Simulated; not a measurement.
Consider C₃H₉Al.

Input file:

```
crystal:
  periodic: [false, false, false]
  atoms:
    - {symbol: Al, position_ang: [-0.559675, -0.082138, -0.342663]}
    - {symbol: C, position_ang: [0.723708, 0.114133, 1.424583]}
    - {symbol: C, position_ang: [-0.583953, -1.907422, -0.169355]}
    - {symbol: H, position_ang: [0.507176, -0.993274, 0.672625]}
    - {symbol: C, position_ang: [-0.339830, 1.486218, -1.476749]}
    - {symbol: H, position_ang: [-0.010049, 0.650040, 2.035319]}
    - {symbol: H, position_ang: [1.269566, -0.532738, 2.117240]}
    - {symbol: H, position_ang: [1.445897, 0.824832, 1.014817]}
    - {symbol: H, position_ang: [-0.700713, -2.651483, -0.956666]}
    - {symbol: H, position_ang: [-0.868487, -2.317734, 0.802843]}
    - {symbol: H, position_ang: [-0.928942, 1.390532, -2.392757]}
    - {symbol: H, position_ang: [0.707693, 1.621023, -1.761950]}
    - {symbol: H, position_ang: [-0.662290, 2.398211, -0.967086]}
basis:
  gaussian: {orbitals: def2-TZVPP}
hamiltonian: {xc: pbe0, dispersion: d4}
output: {orbitals: {seedname: orbitals}}
```

Run with:

```sh
dft run in.yaml --threads 4 --pin off --events-out ev --progress --plain --max-ram 9574MiB
```

A transition-state structure; geometry: PBE0-D4/def2-TZVP.

The calculation used RKS PBE0-D4/def2-TZVPP.

### What will maps of the electron density and electron localisation function show?

C–Al (1.83 Å): the density is about 0.81 e/Å³ at the midpoint; the ELF peaks at about 0.90 between the atoms, as expected for a shared but strongly polarised pair.
C–H (1.09 Å): ρ at the midpoint is about 1.9 e/Å³; the ELF climbs to about 1 towards the hydrogen, as it does in any bond to H: a covalent bond by its length.
C–Al (1.95 Å): the density is about 0.72 e/Å³ at the midpoint; the ELF peaks at about 0.95 between the atoms: a shared but strongly polarised pair.

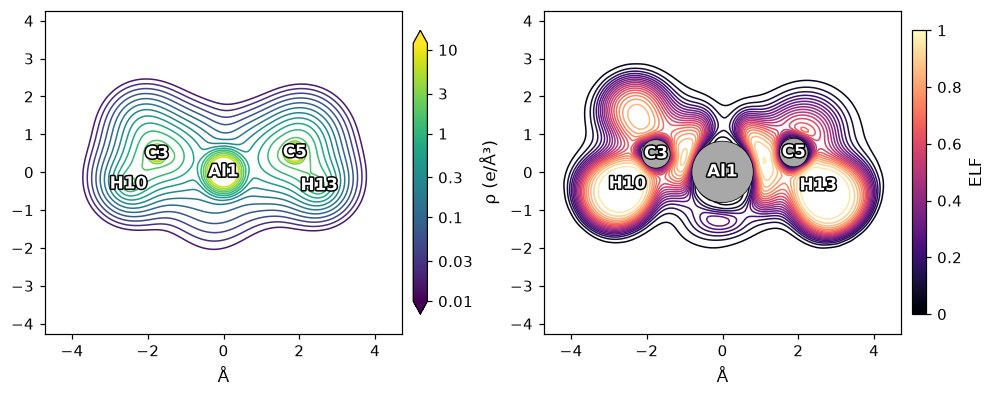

Computed electron density and electron localisation function on the plane of atoms Al1, C5 and H13, in this order. Grey discs cover the atomic cores in the ELF map. 

A run of the PBE0-D4/def2-TZVPP calculation behind this (13 atoms in its input) needed 2.3 s (wall time) on 4 threads of Arm Neoverse V2. The host was shared, and the program was a development build.
